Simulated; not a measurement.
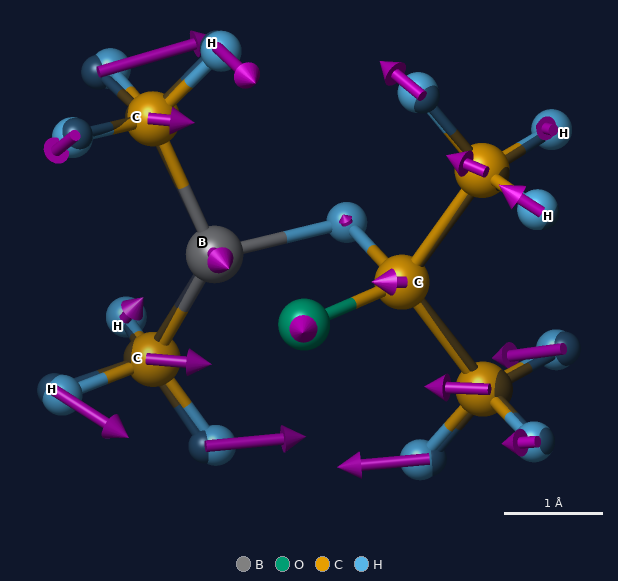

This is a constrained relaxation of C$_{5}$H$_{13}$BO. The starting structure is drawn faded, the final one solid; purple arrows show the displacements, 10 times their true length. The two geometries are superimposed by the best rigid fit.

A ball-and-stick model, seen at a tilt.

The reaction that was planned forms B1–H6 and breaks B1–O2, C3–H6 (atoms numbered from 1 in input order).

Computed with RKS PBE0-D4/def2-SVP. Settings: held fixed: the distance between atoms 1 (B) and 6 (H), the distance between atoms 1 (B) and 2 (O), the distance between atoms 3 (C) and 6 (H), counting from 1; force threshold 0.08 eV/Å; at most 120 steps.

Q: What happened in the run?

A: The atom that moves furthest after the best rigid fit is an H atom (0.13 Å). By element the largest moves are H 0.13 Å, C 0.07 Å, O 0.06 Å, B 0.05 Å. Among the contacts that change: C–H 1.087 → 1.100 Å, B–C 1.584 → 1.573 Å, C–C 1.521 → 1.517 Å. Bond angles that change, for instance: O–C–H 104.4° → 108.0°, C–C–H 103.3° → 101.0°. The optimiser took 4 steps.

The PBE0-D4/def2-SVP run behind this (20 atoms in its input) took 17 s of wall time on one NVIDIA H100 GPU, with 2 threads (processor not recorded). The GPU was shared, and the program was a development build.
